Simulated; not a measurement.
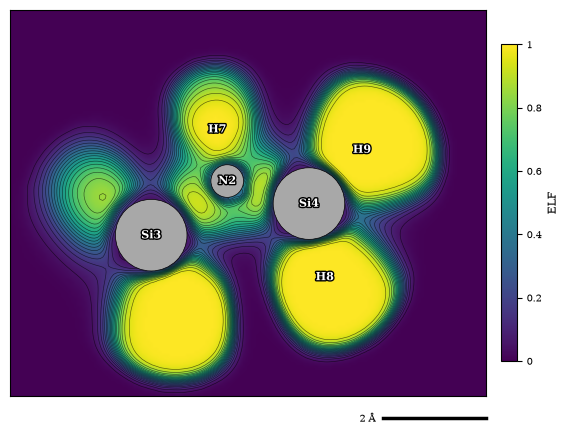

*FH5NSi2 (SMILES F[SiH2][NH+]=[SiH2]) (charge +1). ELF on the plane of atoms H8, Si4 and H9. Grey discs cover the atomic cores.*

Geometry: B3LYP-D3(BJ)/def2-SVP.

Level of theory: isolated molecule in a Gaussian basis; Kohn-Sham density functional theory, functional PBE0.

Input

```
crystal:
  periodic: [false, false, false]
  atoms:
    - {symbol: F, position_ang: [-0.456252, -2.680317, -0.375835]}
    - {symbol: N, position_ang: [-0.264519, 0.010797, 0.016851]}
    - {symbol: Si, position_ang: [-1.375049, -1.363642, -0.435614]}
    - {symbol: Si, position_ang: [-0.122625, 0.807038, 1.462761]}
    - {symbol: H, position_ang: [-2.386548, -1.374274, 0.636882]}
    - {symbol: H, position_ang: [-1.825513, -1.090400, -1.808902]}
    - {symbol: H, position_ang: [0.389115, 0.288906, -0.724190]}
    - {symbol: H, position_ang: [-1.039439, 0.414743, 2.544972]}
    - {symbol: H, position_ang: [0.885752, 1.871279, 1.600735]}
basis:
  gaussian: {orbitals: def2-TZVPD}
total_charge: 1
hamiltonian: {xc: pbe0}
output: {forces: true, orbitals: {seedname: orbitals}}
```

Launched as:

```sh
dft run input.yaml --threads 1 --pin off --max-ram 2610MiB --events-out events.jsonl --progress --plain --runs-dir runs
```

> What do the fields say about this system?

The plane passes through N, Si and H nuclei.
Si–N (1.66 Å): the ELF peaks at about 0.90 between the atoms; a shared but strongly polarised pair.
N–H (1.03 Å): the ELF climbs to about 1 towards the hydrogen, as it does in any bond to H; a covalent bond by its length.
Si–N (1.82 Å): the ELF peaks at about 0.90 between the atoms, as expected for a polar covalent bond.
Si–H (1.47 Å): the ELF climbs to about 1 towards the hydrogen.

Run time: the run behind this (9 atoms in its input) needed 11 s of wall time on one thread of Intel Xeon Platinum 8259CL (Skylake/Cascade Lake). The host was shared with other jobs. The program was a development build.
